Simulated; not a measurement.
**Geometry relaxation, with input and output: SiNH6ClF2 (part 1 of 2)**

System: SiNH6ClF2.
Method: RKS BLYP-D4/cc-pVDZ.

It belongs to a series of runs on one base structure; here: end point A relaxed.

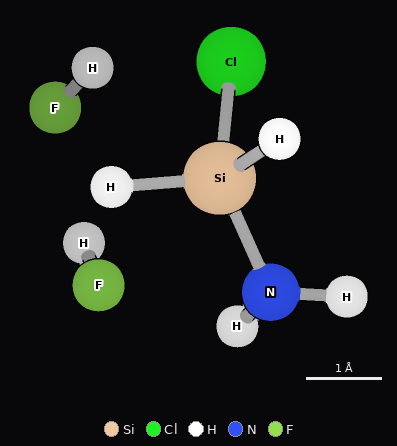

Fig. 1: The input geometry (ball-and-stick view, seen at a tilt).

## The input
```yaml
crystal:
  periodic: [false, false, false]
  atoms:
    - { symbol: Si, position_ang: [-0.66482, -0.959872, -0.774608] }
    - { symbol: Cl, position_ang: [1.393463, -1.331836, -0.301619] }
    - { symbol: H, position_ang: [-0.973966, -2.019033, -1.788493] }
    - { symbol: H, position_ang: [-1.411292, -1.142457, 0.501675] }
    - { symbol: "N", position_ang: [-1.009938, 0.575873, -1.507031] }
    - { symbol: H, position_ang: [0.337348, 1.264828, 1.606241] }
    - { symbol: F, position_ang: [-0.460592, 1.314092, 1.147496] }
    - { symbol: H, position_ang: [2.166273, -0.275505, 1.972069] }
    - { symbol: F, position_ang: [2.120522, 0.454975, 2.53231] }
    - { symbol: H, position_ang: [-0.685548, 0.724406, -2.467963] }
    - { symbol: H, position_ang: [-0.81135, 1.394629, -0.919977] }
basis:
  gaussian: { orbitals: cc-pVDZ }
hamiltonian:
  xc: blyp
  dispersion: d4
relax:
  f_tol: 0.03
  max_steps: 50
```

Launch command:
```bash
dft run input.yaml --threads 2 --pin off --max-ram 3072MiB --backend cpu --events-out ev --progress --plain --runs-dir out
```

## Output
```
The last accepted step is kept in [file] (removed where the run ends without a failure and the disk answers)
Engine: dft, x86_64-unknown-linux-gnu
Functional definition: BLYP
  parameter beta = 0.0042
  parameter a = 0.04918
  parameter b = 0.132
  parameter c = 0.2533
  parameter d = 0.349
  exchange = b88_x(beta = beta)
  correlation = lyp_c(a = a, b = b, c = c, d = d)
1320 factors; their error is unknown
mean field evaluation 1: about -27411.8278 eV, gradient 7.6e1 eV
mean field evaluation 2: about -27368.0032 eV, gradient 1.4e2 eV
mean field evaluation 4: about -27422.0909 eV, gradient 1.1e1 eV
mean field evaluation 8: about -27422.3155 eV, gradient 1.5e-1 eV
mean field evaluation 16: about -27422.2619 eV, gradient 2.6e-4 eV
mean field -27422.26193338 eV, -1007.7495385750 hartree, gradient 9.6e-6 eV, S^2 0.000000; 0 other end points of the search recorded, 0 dependent functions left out
the calculation of the forces begins
reference -27422.26227734 eV, -1007.7495512154 hartree; 31, 31 occupied and 77, 77 virtual orbitals, 1320 factors
relax step   1: F+E_penalty+E_count = -27422.67911082 eV  Δ(F+E_penalty+E_count) = +0.000e0 eV  max|allowed force component| = 1.429e0 eV/Å  Δτ_max = 0.0000 Å  (28 SCF iters, accepted)
these checks for a lower state are left out or cut short: starts, cluster_reference, orbital_swaps, neighbouring_geometries, increment
1320 factors; their error is unknown
mean field -27422.44833274 eV, -1007.7563886251 hartree, gradient 8.2e-6 eV, S^2 0.000000; 0 other end points of the search recorded, 0 dependent functions left out
[... from here on the field's lines of each further geometry are left out, up to the last ...]
relax step   2: F+E_penalty+E_count = -27422.87056795 eV  Δ(F+E_penalty+E_count) = -1.915e-1 eV  max|allowed force component| = 4.144e-1 eV/Å  Δτ_max = 0.1949 Å  (29 SCF iters, accepted)
relax step   3: F+E_penalty+E_count = -27422.97586270 eV  Δ(F+E_penalty+E_count) = -1.053e-1 eV  max|allowed force component| = 2.359e-1 eV/Å  Δτ_max = 0.1970 Å  (29 SCF iters, accepted)
relax step   4: F+E_penalty+E_count = -27423.03108305 eV  Δ(F+E_penalty+E_count) = -5.522e-2 eV  max|allowed force component| = 9.980e-2 eV/Å  Δτ_max = 0.1949 Å  (29 SCF iters, accepted)
relax step   5: F+E_penalty+E_count = -27423.05553221 eV  Δ(F+E_penalty+E_count) = -2.445e-2 eV  max|allowed force component| = 2.488e-1 eV/Å  Δτ_max = 0.1923 Å  (29 SCF iters, accepted)
relax step   6: F+E_penalty+E_count = -27423.06671326 eV  Δ(F+E_penalty+E_count) = -1.118e-2 eV  max|allowed force component| = 1.104e-1 eV/Å  Δτ_max = 0.1066 Å  (29 SCF iters, accepted)
relax step   7: F+E_penalty+E_count = -27423.07667840 eV  Δ(F+E_penalty+E_count) = -9.965e-3 eV  max|allowed force component| = 1.152e-1 eV/Å  Δτ_max = 0.0960 Å  (28 SCF iters, accepted)
relax step   8: F+E_penalty+E_count = -27423.07899221 eV  Δ(F+E_penalty+E_count) = -2.314e-3 eV  max|allowed force component| = 2.164e-1 eV/Å  Δτ_max = 0.1497 Å  (30 SCF iters, accepted)
relax step   9: F+E_penalty+E_count = -27423.08291972 eV  Δ(F+E_penalty+E_count) = -3.928e-3 eV  max|allowed force component| = 1.313e-1 eV/Å  Δτ_max = 0.0482 Å  (29 SCF iters, accepted)
relax step  10: F+E_penalty+E_count = -27423.07597259 eV  Δ(F+E_penalty+E_count) = +6.947e-3 eV  max|allowed force component| = 7.998e-1 eV/Å  Δτ_max = 0.1687 Å  (30 SCF iters, rejected (line search))
relax step  11: F+E_penalty+E_count = -27423.08621597 eV  Δ(F+E_penalty+E_count) = -3.296e-3 eV  max|allowed force component| = 1.245e-1 eV/Å  Δτ_max = 0.0807 Å  (29 SCF iters, accepted)
relax step  12: F+E_penalty+E_count = -27423.08844226 eV  Δ(F+E_penalty+E_count) = -2.226e-3 eV  max|allowed force component| = 1.296e-1 eV/Å  Δτ_max = 0.1000 Å  (29 SCF iters, accepted)
relax step  13: F+E_penalty+E_count = -27423.09087109 eV  Δ(F+E_penalty+E_count) = -2.429e-3 eV  max|allowed force component| = 1.464e-1 eV/Å  Δτ_max = 0.1228 Å  (29 SCF iters, accepted)
relax step  14: F+E_penalty+E_count = -27423.09242921 eV  Δ(F+E_penalty+E_count) = -1.558e-3 eV  max|allowed force component| = 1.150e-1 eV/Å  Δτ_max = 0.0426 Å  (30 SCF iters, accepted)
relax step  15: F+E_penalty+E_count = -27423.09431004 eV  Δ(F+E_penalty+E_count) = -1.881e-3 eV  max|allowed force component| = 9.473e-2 eV/Å  Δτ_max = 0.0607 Å  (29 SCF iters, accepted)
relax step  16: F+E_penalty+E_count = -27423.09563353 eV  Δ(F+E_penalty+E_count) = -1.323e-3 eV  max|allowed force component| = 8.027e-2 eV/Å  Δτ_max = 0.0876 Å  (29 SCF iters, accepted)
relax step  17: F+E_penalty+E_count = -27423.09550844 eV  Δ(F+E_penalty+E_count) = +1.251e-4 eV  max|allowed force component| = 1.412e-1 eV/Å  Δτ_max = 0.0476 Å  (29 SCF iters, rejected (line search))
relax step  18: F+E_penalty+E_count = -27423.09631031 eV  Δ(F+E_penalty+E_count) = -6.768e-4 eV  max|allowed force component| = 4.458e-2 eV/Å  Δτ_max = 0.0235 Å  (30 SCF iters, accepted)
relax step  19: F+E_penalty+E_count = -27423.09657817 eV  Δ(F+E_penalty+E_count) = -2.679e-4 eV  max|allowed force component| = 3.556e-2 eV/Å  Δτ_max = 0.0428 Å  (30 SCF iters, accepted)
the calculation of the forces begins
reference -27422.65406424 eV, -1007.7639491182 hartree; 31, 31 occupied and 77, 77 virtual orbitals, 1320 factors
relax step  20: F+E_penalty+E_count = -27423.09670493 eV  Δ(F+E_penalty+E_count) = -1.268e-4 eV  max|allowed force component| = 2.349e-2 eV/Å  Δτ_max = 0.0220 Å  (29 SCF iters, accepted)
1320 factors; their error is unknown
mean field evaluation 160: about -27422.7033 eV, gradient 1.0e0 eV
```

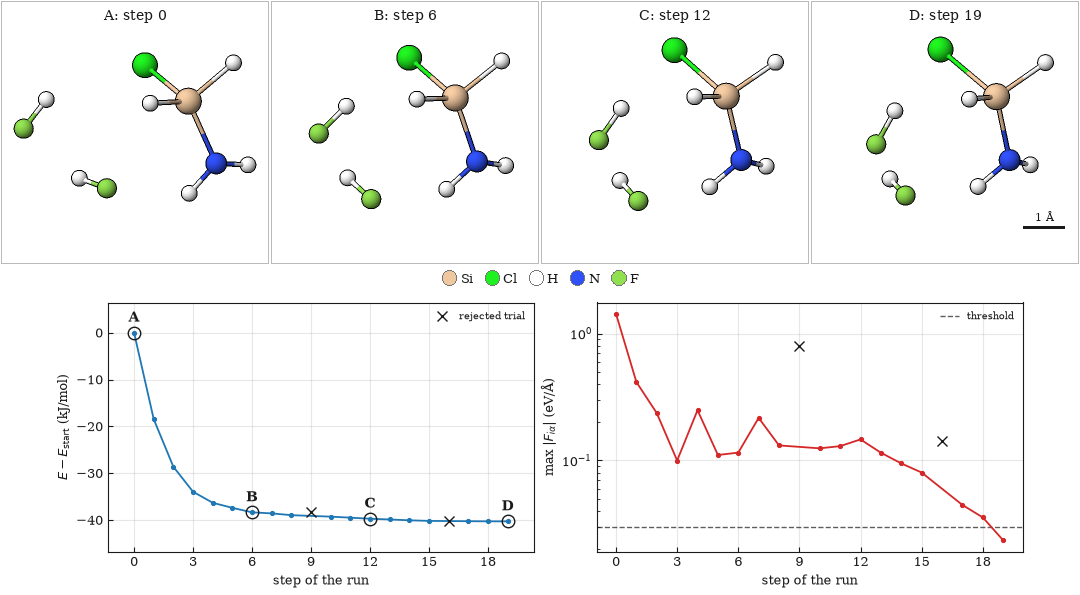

Fig. 2: Frames of the relaxation (ball-and-stick view, seen at a tilt) above the curves, on which the letters mark them (the first geometry is step 0 here and step 1 in the log).

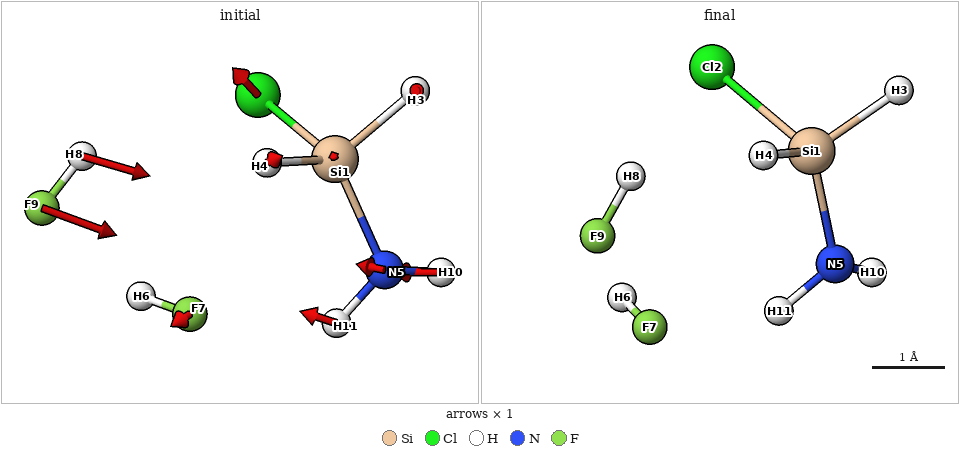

Fig. 3: Before (left) and after (right) the relaxation, at one scale (ball-and-stick view, seen at a tilt). The red arrows give the displacements, at true length. Over 19 geometry steps the energy falls by 40.3 kJ/mol. Largest force component: 1.4 eV/Å at the start, 0.023 eV/Å at the end. The line search rejected the trial steps at points 9, 16 (counted from 0) and went back. The largest move after the best rigid fit is that of F9, 1.14 Å. By element the largest moves are F 1.14 Å, H 1.01 Å, Cl 0.68 Å, N 0.47 Å, Si 0.13 Å. Among the contacts that change: Si1–Cl2 2.144 → 2.213 Å, H6–F7 0.922 → 0.969 Å, Si1–N5 1.736 → 1.724 Å, Si1–H3 1.498 → 1.494 Å. Among the angles that change: H3–Si1–N5 107.4° → 110.9°, Si1–N5–H10 117.4° → 119.8°, H3–Si1–H4 112.9° → 115.0°. (Atoms are counted from 1 in the order of the input.)

```
mean field -27422.65373390 eV, -1007.7639369785 hartree, gradient 2.4e-5 eV, S^2 0.000000; 1 other end points of the search recorded, 0 dependent functions left out
the calculation of the forces begins
reference -27422.65406424 eV, -1007.7639491182 hartree; 31, 31 occupied and 77, 77 virtual orbitals, 1320 factors
Total energy: -27423.09703527 eV, -1007.7802280034 hartree
Atom 0 at    -0.663066    -1.091527    -0.697159 Å, force    -0.001045     0.004066    -0.022155 eV/Å
Atom 1 at     1.260634    -1.776734     0.155557 Å, force     0.004392     0.002230     0.005167 eV/Å
Atom 2 at    -0.801234    -1.993832    -1.879686 Å, force    -0.001633    -0.003021    -0.002166 eV/Å
Atom 3 at    -1.640961    -1.334926     0.399134 Å, force    -0.004122     0.000851     0.006865 eV/Å
Atom 4 at    -0.688422     0.563047    -1.179237 Å, force     0.016672    -0.007134     0.003955 eV/Å
Atom 5 at     0.338197     1.294028     1.580548 Å, force    -0.018825     0.000754    -0.002389 eV/Å
Atom 6 at    -0.613505     1.452240     1.495414 Å, force     0.023490    -0.001630     0.000533 eV/Å
Atom 7 at     1.759389    -0.053415     1.046754 Å, force     0.002828     0.021574     0.015443 eV/Å
Atom 8 at     1.838945     0.832162     1.441441 Å, force    -0.007458    -0.021555    -0.016105 eV/Å
Atom 9 at    -0.109424     0.872985    -1.966394 Å, force    -0.011617    -0.002757     0.011693 eV/Å
Atom 10 at    -0.680452     1.236073    -0.396272 Å, force    -0.002681     0.006621    -0.000841 eV/Å
Dipole moment:     0.041174    -0.067727    -0.373215 e Å
```

## Trajectory as extended XYZ (Å, eV, eV/Å), 20 frames, from step=1 to step=20
```
11
Properties=species:S:1:pos:R:3:forces:R:3 step=1 energy=-27422.67911
Si   -0.6648   -0.9599   -0.7746   -0.4354  -0.0373  -0.1817
Cl    1.3935   -1.3318   -0.3016    0.4762   0.0071   0.2723
H    -0.9740   -2.0190   -1.7885    0.0076   0.0015   0.0039
H    -1.4113   -1.1425    0.5017   -0.0010  -0.0018   0.0044
N    -1.0099    0.5759   -1.5070   -0.0049   0.0183   0.0296
H     0.3373    1.2648    1.6062    1.4294  -0.2220   0.8022
F    -0.4606    1.3141    1.1475   -1.0872   0.1761  -0.5375
H     2.1663   -0.2755    1.9721    0.0065  -1.0793  -0.9456
F     2.1205    0.4550    2.5323   -0.3985   1.1473   0.5918
H    -0.6855    0.7244   -2.4680    0.0113   0.0110  -0.0168
H    -0.8114    1.3946   -0.9200   -0.0040  -0.0208  -0.0227
11
Properties=species:S:1:pos:R:3:forces:R:3 step=2 energy=-27422.87057
Si   -0.6590   -0.9674   -0.7723   -0.2631   0.0899  -0.0238
Cl    1.4173   -1.3096   -0.2436    0.2373  -0.0271   0.1316
H    -0.9626   -2.0253   -1.7887    0.0838  -0.0135   0.0107
H    -1.4100   -1.1496    0.5014    0.0040  -0.0043   0.0041
N    -1.0042    0.5704   -1.5016    0.0225  -0.0609   0.0236
H     0.4236    1.2004    1.6513    0.4144  -0.1950   0.2006
F    -0.3990    1.3632    1.2104   -0.1509   0.0889  -0.0901
H     2.1200   -0.2794    1.8920   -0.1417  -0.0798  -0.2584
F     1.9606    0.4870    2.4255   -0.2314   0.1784  -0.0505
H    -0.6783    0.7227   -2.4621    0.0115   0.0156   0.0048
H    -0.8084    1.3877   -0.9121    0.0137   0.0080   0.0474
11
Properties=species:S:1:pos:R:3:forces:R:3 step=3 energy=-27422.97586
Si   -0.6500   -0.9632   -0.7432   -0.1406   0.1280  -0.0534
Cl    1.4425   -1.3066   -0.1918    0.1280  -0.0224   0.0997
H    -0.9108   -2.0267   -1.7668    0.0631   0.0064   0.0408
H    -1.4106   -1.1509    0.5232    0.0200  -0.0076   0.0149
N    -0.9903    0.5731   -1.4757    0.0485  -0.0859   0.0249
H     0.4772    1.1089    1.6604   -0.1874   0.1421  -0.0627
F    -0.3343    1.4060    1.2251    0.2359  -0.1277   0.0745
H     1.9979   -0.2426    1.7419   -0.1586   0.0366  -0.1468
F     1.8375    0.4844    2.3444   -0.0299  -0.0745  -0.0891
H    -0.6597    0.7278   -2.4346    0.0067   0.0021   0.0251
H    -0.7994    1.3899   -0.8827    0.0143   0.0028   0.0721
11
Properties=species:S:1:pos:R:3:forces:R:3 step=4 energy=-27423.03108
Si   -0.6318   -0.9562   -0.7135   -0.0998   0.0911  -0.0282
Cl    1.4691   -1.3119   -0.1449    0.0540  -0.0584  -0.0045
H    -0.8682   -2.0234   -1.7376    0.0512   0.0067   0.0294
H    -1.3939   -1.1506    0.5503    0.0226  -0.0097   0.0129
N    -0.9672    0.5790   -1.4439    0.0663  -0.0624   0.0051
H     0.4739    1.1266    1.6590    0.0838   0.0324   0.0875
F    -0.3323    1.4009    1.2091   -0.0753   0.0219  -0.0434
H     1.8667   -0.2439    1.5978   -0.0764   0.0555  -0.0445
F     1.7987    0.4487    2.2688   -0.0336  -0.0625  -0.0839
H    -0.6328    0.7380   -2.4008    0.0008   0.0006   0.0219
H    -0.7821    1.3929   -0.8440    0.0065  -0.0152   0.0477
11
Properties=species:S:1:pos:R:3:forces:R:3 step=5 energy=-27423.05553
Si   -0.6278   -0.9789   -0.7015    0.0733   0.0459  -0.0895
Cl    1.4819   -1.3835   -0.1627   -0.0190   0.0097   0.0291
H    -0.8408   -2.0391   -1.7347   -0.0596   0.0223   0.0110
H    -1.3765   -1.1802    0.5689    0.0116   0.0101   0.0092
N    -0.9229    0.5759   -1.4013    0.0368  -0.0691   0.0297
H     0.4563    1.1928    1.6850   -0.0163   0.0180   0.0161
F    -0.3571    1.4806    1.2460   -0.0009  -0.0015  -0.0180
H     1.7520   -0.2168    1.4458    0.0494   0.1035   0.1835
F     1.7498    0.4250    2.1827   -0.0681  -0.1205  -0.2488
H    -0.5799    0.7530   -2.3518    0.0080  -0.0063   0.0254
H    -0.7350    1.3712   -0.7764   -0.0151  -0.0121   0.0524
```

Run time: the BLYP-D4/cc-pVDZ relaxation behind this (11 atoms in its input) took 31 s of wall time on 2 threads of Intel Xeon Platinum 8488C (Sapphire Rapids), with a peak memory of 0.18 GiB. The host was shared, so the time is rough. The program was a development build.
